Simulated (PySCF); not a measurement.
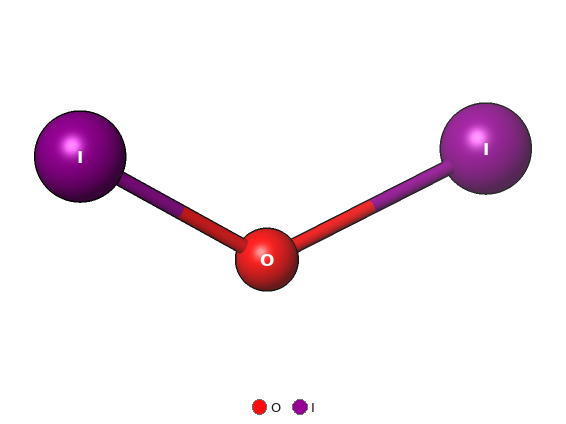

Ball-and-stick drawing of a structure. Every bond is drawn as one stick, whatever its order.

The species is neutral and a spin triplet. Computed geometry: PBE0/def2-SVP with core potentials optimisation.

Give the formula.

Answer. I2O, 3 atoms: 2 iodine and 1 oxygen.

Count the bonded pairs by element.

Answer. 2 I–O. Sticks follow a distance rule.

More results for the same structure follow; atom numbers are the same in all pictures, views and colours differ.

### Dipole moment

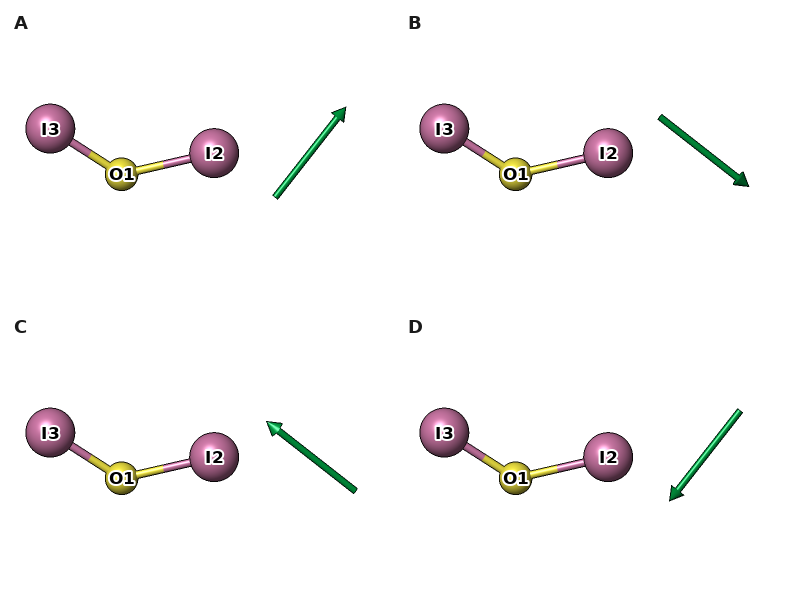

The same molecule four times, each with an arrow. Level of theory: UKS-based PBE0, O def2-SVP, I def2-SVP with ECP28; scalar-relativistic core potentials; density fitting (PySCF 2.14.0).

Which arrow points along the dipole moment, from the negative to the positive end?

Answer. C. The dipole moment is 1.93 D; it points from the side of I2 to the side of I3 (the outermost atoms at the two ends).

### Vibrations

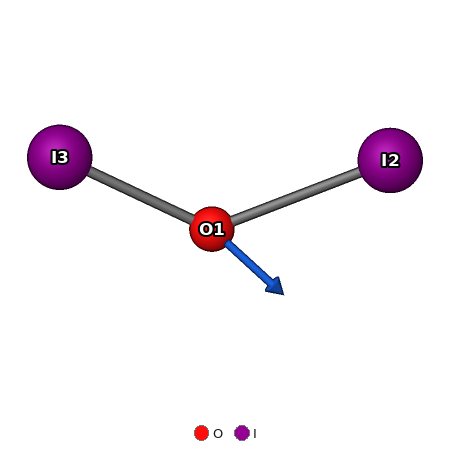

The arrows show one normal mode. Harmonic vibrations computed with UKS-based PBE0, O def2-SVP, I def2-SVP with ECP28; scalar-relativistic core potentials; density fitting (PySCF 2.14.0) at a stationary point of the same level.

What kind of motion is it?

Answer. Mostly I–O stretching.

Estimate its harmonic wavenumber.

Answer. 461 cm⁻¹, infrared intensity 141 km/mol; it is mode 3 of 3 counted from the lowest.

### Bond orders

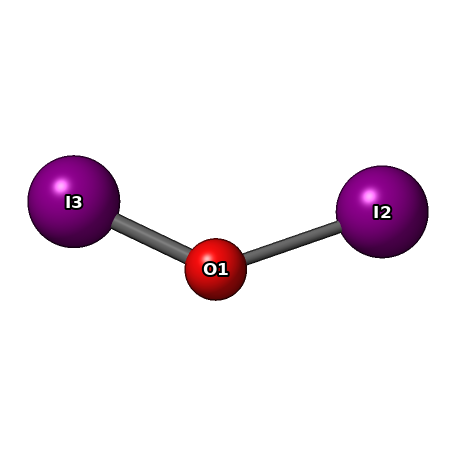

The thickness of each stick grows with its Mayer bond order. Computed with PBE0/def2-SVP, core potentials on I (PySCF 2.14.0).

List the Mayer bond orders of O1–I2, O1–I3.

| bond | Mayer order | length (Å) |
| --- | --- | --- |
| O1–I2 | 0.74 | 2.255 |
| O1–I3 | 1.08 | 1.996 |

### Spin distribution

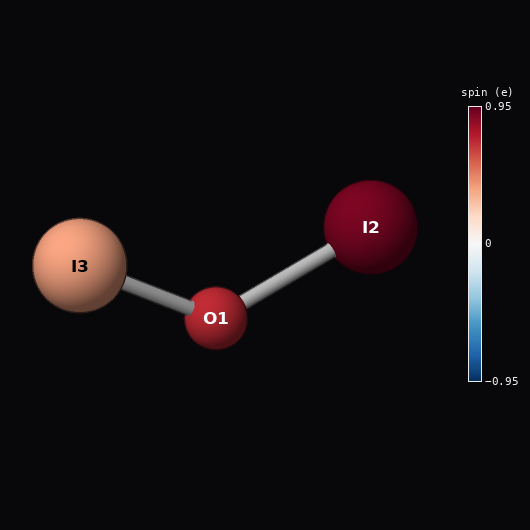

Atoms are coloured by their Mulliken spin populations. Level of theory: UKS-based PBE0, O def2-SVP, I def2-SVP with ECP28; scalar-relativistic core potentials; density fitting (PySCF 2.14.0).

List the Mulliken spin populations.

| atom | value (e) |
| --- | --- |
| O1 | 0.71 |
| I2 | 0.90 |
| I3 | 0.39 |

This isn't the lowest structure that the search found: a singlet minimum of C2v symmetry lies 87 kJ/mol lower at the level of the geometry. Mulliken values depend strongly on the basis set.

Time and hardware: of two of the runs behind this (PySCF; inputs of 3 atoms), the shorter needed 22 s of wall time and the longer 65 s, on 2 to 4 threads of Arm Neoverse N1 (where recorded). Some hosts were shared, so the times are rough.
